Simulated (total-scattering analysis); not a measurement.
# Heating the fcc solid solution Cu₀.₆₂Ni₀.₃₈: energy and volume

500 atoms of the fcc solid solution Cu₀.₆₂Ni₀.₃₈ were heated step by step at zero pressure. The method: classical molecular dynamics, EAM Cu-Ni potential (Onat and Durukanoglu, J. Phys.: Condens. Matter 26, 035404 (2014)). Each point is an average over 5.2 ps; the energy holds the mean potential energy and 3/2 kT of motion.

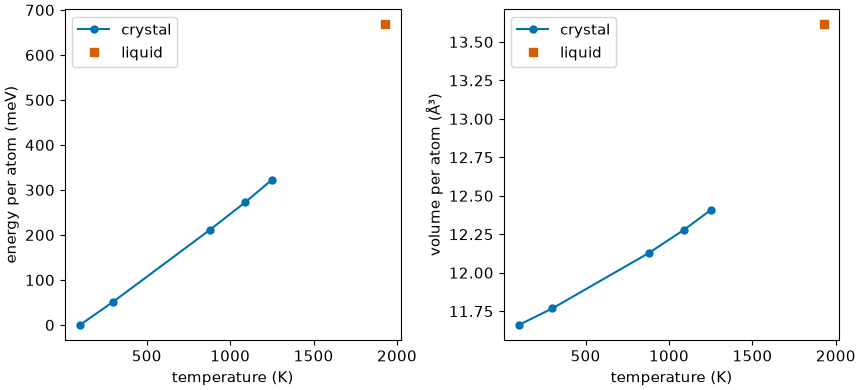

In the crystal the energy rises in a line that grows steeper with temperature. Up to 880 K its slope is 3.16 k per atom (k is Boltzmann's constant). Classical mechanics gives 3 k for atoms on harmonic springs, half in motion and half in the springs: the rule of Dulong and Petit. The small difference comes from forces that aren't quite harmonic. Quantum effects, which this run leaves out, would lower it at low temperature. The volume per atom grows with it. A straight line up to 880 K means a linear expansion coefficient of 17 × 10⁻⁶ per K (a third of the relative slope of the volume). That is this potential's value, not a measured one. The crystal still holds at 1250 K, and the run at 1930 K is liquid. A periodic crystal has no surface where melting could begin and overheats, so these runs only say that the potential's melting point lies below 1930 K. Against the crystal's line, carried on to 1930 K, the liquid lies about 134 meV per atom higher and takes 5 % more room.

Values given without a source come from calculations.

Run time: 28 s on 1 thread of AMD EPYC 9R14 (Zen 4), shared host (LAMMPS, dynamics of 29500 steps in all, Cu31Ni19, 500 atoms).
